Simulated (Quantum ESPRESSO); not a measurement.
# Vibrational modes of Cd₂SeS

Cd₂SeS in the tetragonal space group P4̄m2, a = 4.284 Å and c = 6.058 Å. The arrows show how the atoms move in three of the vibrations at the zone centre; half a period later all arrows turn round. Modes computed with PBE in Quantum ESPRESSO, at the computed lattice constants.

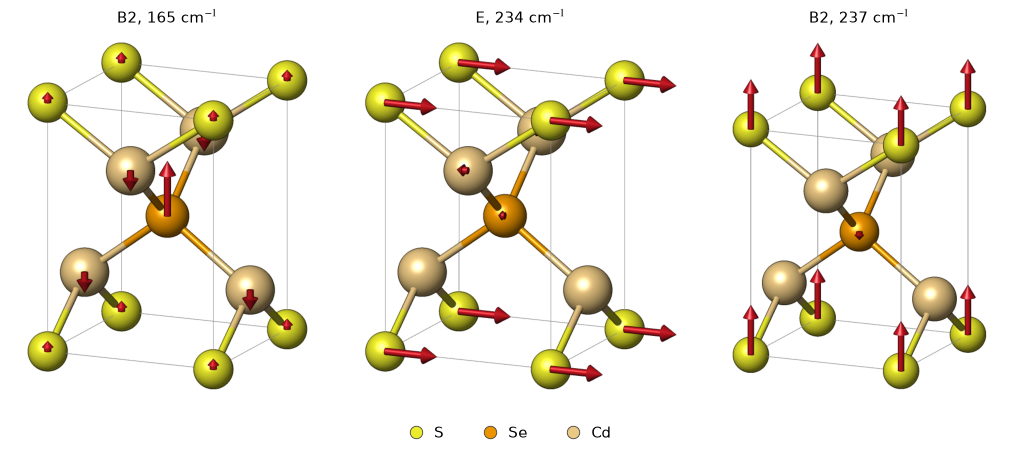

The B2 mode at 165 cm⁻¹: Se has 70 % of the kinetic energy. It absorbs infrared light. The E mode at 234 cm⁻¹ is twofold, so the motion can also point elsewhere; in it S has 82 % of the kinetic energy. It absorbs infrared light. The B2 mode at 237 cm⁻¹: S has 89 % of the kinetic energy. It absorbs infrared light. For polar vibrations these are the transverse frequencies; the longitudinal partner, which the crystal's own electric field lifts, lies higher.

This is a hypothetical crystal: its structure was drawn up for calculations, not measured.

Wall times in the study that this comes from, which may hold more runs than are used here (PBE, Cd2SeS, 4 atoms, k-mesh 6×6×4, cutoff 40 Ry), on shared hosts:

| program | run | hardware | wall time |
| --- | --- | --- | --- |
| Quantum ESPRESSO's pw.x | SCF | 4 MPI ranks of AMD EPYC 9R14 (Zen 4) | 14 s |
| Quantum ESPRESSO's ph.x | phonons by linear response | 4 MPI ranks of AMD EPYC 9R14 (Zen 4) | 5.2 min |
| Quantum ESPRESSO's dynmat.x | zone-centre modes, IR and Raman | 1 thread of AMD EPYC 9R14 (Zen 4) | 0.76 s |

Each time is that of one step. Some steps read the files of earlier runs, which need not all be listed here.

[This study's Quantum ESPRESSO runs used version 7.5.]
